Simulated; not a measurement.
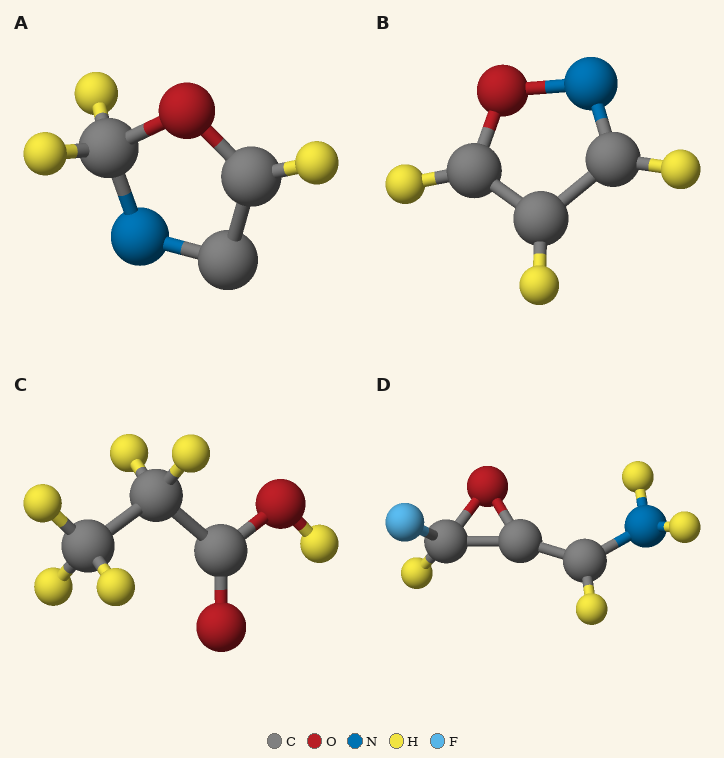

Source: calculation with the program.

Match each picture to its SMILES.
(1) CCC(=O)O
(2) c1cnoc1
(3) N/C=C1\O[C@@H]1F
(4) C1=COCN=1

Answer. A is (4), B is (2), C is (1), D is (3).

Timing: 4 timed runs behind this (inputs of 8 to 11 atoms) took 10 to 36 s of wall time each, on 2 to 4 threads of Arm Neoverse V1 or Arm Neoverse V2. The hosts were shared, and the program was a development build.
